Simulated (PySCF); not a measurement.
## Calculation of the molecule and its ions of CH$_{4}$Si

The run: calculation of the molecule and its ions of CH$_{4}$Si, SMILES C[SiH]. Method and program: EOM-CCSD/6-31++G**, RHF, sfX2C (PySCF 2.14.0).

The geometry comes from this level: embedded from SMILES, force field.

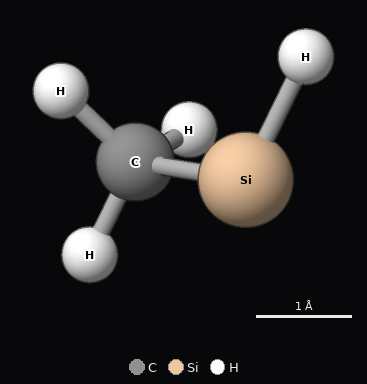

**Figure 1.** The structure as given in the input (ball-and-stick view, seen at a tilt).

Input file (calc.py):
```python
import numpy
from pyscf import gto, cc
from rdkit import Chem
from rdkit.Chem import AllChem

rd = Chem.AddHs(Chem.MolFromSmiles('C[SiH]'))
AllChem.EmbedMolecule(rd, randomSeed=293)
AllChem.UFFOptimizeMolecule(rd)
xyz = rd.GetConformer().GetPositions()
geom = [(a.GetSymbol(), tuple(x)) for a, x in zip(rd.GetAtoms(), xyz)]
for s, x in geom:
    print('%-2s %12.6f %12.6f %12.6f' % (s, *x))

mol = gto.M(
    atom=geom,
    basis='6-31++g**',
    max_memory=1860,
    verbose=3,
)

calc0 = mol.RHF()
calc0 = calc0.x2c()
calc0.damp = 0.6
calc0.diis_start_cycle = 3
calc0.kernel()

mycc = cc.CCSD(calc0)
mycc.kernel()
energy = mycc.e_tot
print('Final energy', energy)

e, vec = mycc.ipccsd(nroots=3)
roots = numpy.atleast_1d(e) * 27.211386
print('EOM-IP-CCSD roots (eV)')
for i, w in enumerate(roots, 1):
    print('%3d %10.4f' % (i, w))
```

Run as:
```bash
OMP_NUM_THREADS=1 python calc.py
```

What the program printed:
```
[17:48:09] UFFTYPER: Unrecognized charge state for atom: 1
[17:48:09] UFFTYPER: Unrecognized charge state for atom: 1
C     -0.565605    -0.021398    -0.047176
Si     1.192191    -0.576425    -0.341947
H     -1.262613    -0.705978    -0.572744
H     -0.697449     1.009782    -0.434494
H     -0.780874    -0.038046     1.040994
H      2.114351     0.332064     0.355367
converged SCF energy = -329.605390316538
E(CCSD) = -329.8790785372121  E_corr = -0.2736882206741545
Final energy -329.8790785372121
EOM-IP-CCSD roots (eV)
  1     8.0024
  2    11.7581
  3    12.1261
```

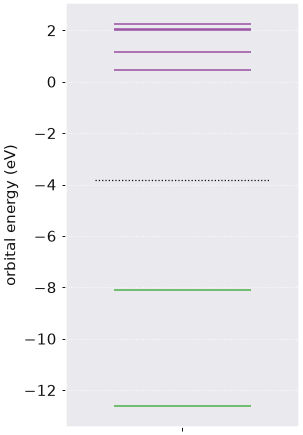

**Figure 2.** Orbital energies near the frontier (SCF reference); the dotted line parts filled from empty levels, and levels within 0.02 eV of each other stand side by side. Highest filled −8.09 eV, lowest empty 0.46 eV, 8.55 eV apart.

Summary:

```csv
quantity,value
outcome,converged
total energy,−329.879079 hartree
SCF energy,−329.605390 hartree
correlation energy,−0.273688 hartree
basis functions,64
T1 diagnostic,0.009
HOMO of the SCF reference,−8.09 eV
LUMO of the SCF reference,0.46 eV
ionisation energy,"8.00, 11.76, 12.13 eV"
hardware,"1 thread of Arm Neoverse V2, 24 GiB of memory available, shared host"
wall time,9 s
peak memory,0.31 GiB
```

Settings chosen away from the usual ones: tied set to false; damp set to 0.6.
